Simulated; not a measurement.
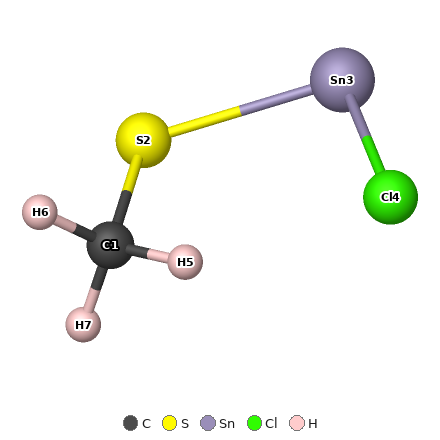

The system is CH₃ClSSn (SMILES C[S][Sn][Cl]) with the probe Li+; the picture shows it without the atoms that are moved over the map. 
- The probe is moved over a plane parallel to the molecule's main plane, 3.01 Å above it.
- The first coordinate is: x of the probe's Li atom; the second: y of the probe's Li atom.
- Nothing is relaxed (molecule and probe rigid).
- The scan uses a 13 × 11 grid.
- All energies are given in eV relative to molecule and probe far apart, each relaxed in its own basis (no counterpoise correction).
- Theory: RKS PBE-D4/def2-SVP.

Range: x of the probe's Li atom from −3.48 to 3.48 Å; y of the probe's Li atom from −2.90 to 2.90 Å.

Predict the map.

The lowest grid point is at x of the probe's Li atom = −1.74 Å, y of the probe's Li atom = 1.16 Å [nearest 1 S at 3.06 Å], −0.97 eV from molecule and probe far apart, each relaxed in its own basis (no counterpoise correction). A higher local minimum lies near x of the probe's Li atom = 2.32 Å, y of the probe's Li atom = −1.16 Å [nearest 1 Cl at 3.04 Å] (0.08 eV above the lowest at that grid point). The highest grid point, x of the probe's Li atom = −3.48 Å, y of the probe's Li atom = −2.90 Å [nearest 1 H at 2.95 Å], lies 0.82 eV above the lowest. On the interpolated surface the easiest way out of the lowest well to the well at about x of the probe's Li atom = 2.01 Å, y of the probe's Li atom = −1.43 Å passes a barrier of about 0.24 eV. Fitted over the points near the minimum, the curvatures are about 0.28 and 0.34 eV/Å² along the soft and the stiff direction.

| y of the probe's Li atom ↓, x of the probe's Li atom → | −3.48 | −2.90 | −2.32 | −1.74 | −1.16 | −0.58 | 0.00 | 0.58 | 1.16 | 1.74 | 2.32 | 2.90 | 3.48 |
| --- | --- | --- | --- | --- | --- | --- | --- | --- | --- | --- | --- | --- | --- |
| 2.90 | −0.36 | −0.46 | −0.53 | −0.56 | −0.54 | −0.49 | −0.43 | −0.38 | −0.35 | −0.32 | −0.29 | −0.23 | −0.17 |
| 2.32 | −0.47 | −0.60 | −0.70 | −0.75 | −0.72 | −0.64 | −0.52 | −0.40 | −0.34 | −0.33 | −0.33 | −0.29 | −0.22 |
| 1.74 | −0.55 | −0.71 | −0.85 | −0.90 | −0.87 | −0.73 | −0.54 | −0.40 | −0.33 | −0.32 | −0.35 | −0.34 | −0.28 |
| 1.16 | −0.58 | −0.76 | −0.91 | −0.97 | −0.92 | −0.76 | −0.57 | −0.43 | −0.36 | −0.36 | −0.40 | −0.41 | −0.35 |
| 0.58 | −0.55 | −0.73 | −0.88 | −0.94 | −0.92 | −0.79 | −0.62 | −0.50 | −0.45 | −0.46 | −0.52 | −0.52 | −0.44 |
| 0.00 | −0.48 | −0.63 | −0.77 | −0.85 | −0.85 | −0.80 | −0.72 | −0.63 | −0.59 | −0.63 | −0.68 | −0.64 | −0.55 |
| −0.58 | −0.39 | −0.51 | −0.62 | −0.70 | −0.74 | −0.73 | −0.73 | −0.74 | −0.76 | −0.80 | −0.82 | −0.76 | −0.65 |
| −1.16 | −0.32 | −0.41 | −0.48 | −0.55 | −0.61 | −0.64 | −0.69 | −0.76 | −0.84 | −0.89 | −0.89 | −0.82 | −0.69 |
| −1.74 | −0.26 | −0.34 | −0.40 | −0.45 | −0.50 | −0.55 | −0.63 | −0.73 | −0.82 | −0.88 | −0.88 | −0.80 | −0.67 |
| −2.32 | −0.21 | −0.27 | −0.32 | −0.37 | −0.41 | −0.46 | −0.54 | −0.64 | −0.73 | −0.78 | −0.78 | −0.71 | −0.60 |
| −2.90 | −0.16 | −0.21 | −0.25 | −0.29 | −0.32 | −0.37 | −0.44 | −0.52 | −0.59 | −0.64 | −0.63 | −0.58 | −0.49 |

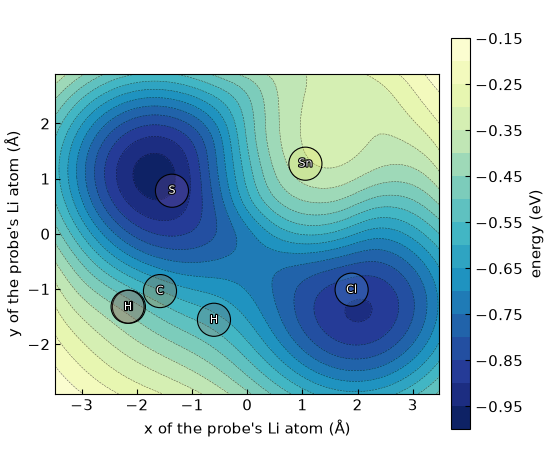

In the figure: filled contours, labelled circles for the molecule's atoms, projected on the plane. Between grid points the surface is interpolated.

Each point was launched as `dft run input.yaml --threads 1 --pin off --max-ram 2560MiB --backend cpu --events-out ev --progress --plain --runs-dir out`. Time for the 143 points that were run: 10 min on 1 thread of Arm Neoverse V2, with other jobs on the host.
